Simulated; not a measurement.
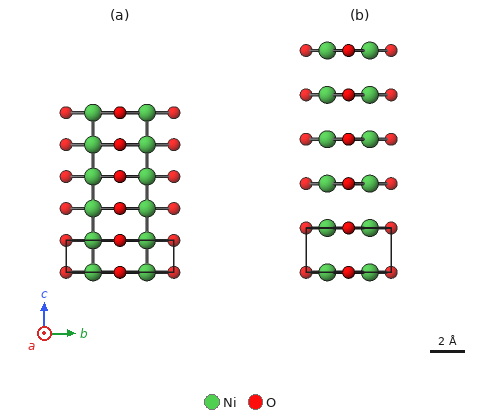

The structure of solid Ni$_{2}$O (a generated structure, set up in Cmmm) (coarse preliminary run) before (left) and after (right) a relaxation, at one scale.

A ball-and-stick model of the conventional cell (2 times the calculation's cell), repeated 1 × 1 × 5 with one cell outlined, seen along the a axis. Lengths and directions refer to the drawn axes.

The calculation used DFT PBE, scalar-relativistic, plane waves, PAW. Set-up: plane-wave cutoff 420 eV; k-point mesh 6 × 6 × 8; occupations gaussian; smearing width 0.1 eV; collinear spin; cell and atoms relaxed; force threshold 0.04 eV/Å; at most 70 steps.

### Summarise the run.

Over 14 accepted moves (17 points after the start) the energy falls by 6.936 eV per cell of the calculation. All forces vanish by symmetry, so only the cell relaxes. The pressure goes from 159.49 to −0.05 GPa. The SCF was repeated 3 times at an unchanged geometry on a basis and grid sized afresh for the cell, which shifted the energy by 0.554 eV per cell of the calculation at most. No atom moves by more than 0.005 Å relative to the cell. The volume changes by +49.6 %, with a 3.768 → 5.140 Å (+36.4 %), b 6.526 → 5.149 Å (−21.1 %), c 1.934 → 2.687 Å (+39.0 %). Some distances before and after: Ni–Ni 1.934 → 2.687 Å, Ni–Ni 1.884 → 2.570 Å, Ni–O 1.884 → 1.819 Å. Near contacts open: Ni–Ni (1.88 → 2.57 Å). Bond angles that change, for instance: Ni–O–Ni 120.0° → 90.1°, Ni–O–Ni 60.0° → 89.9°. The space group, which depends on the tolerance, stays Cmmm (No. 65). The program noted that the starting moments weren't kept. The run may lie on a higher electronic state than the lowest, so the end point isn't shown to be the ground-state structure. Cost: 3.1 min on 1 thread of Arm Neoverse V2, with other jobs on the host, peak memory 0.39 GiB.

Limits of the set-up: the k-point mesh may be coarse for a cell with partly filled bands.
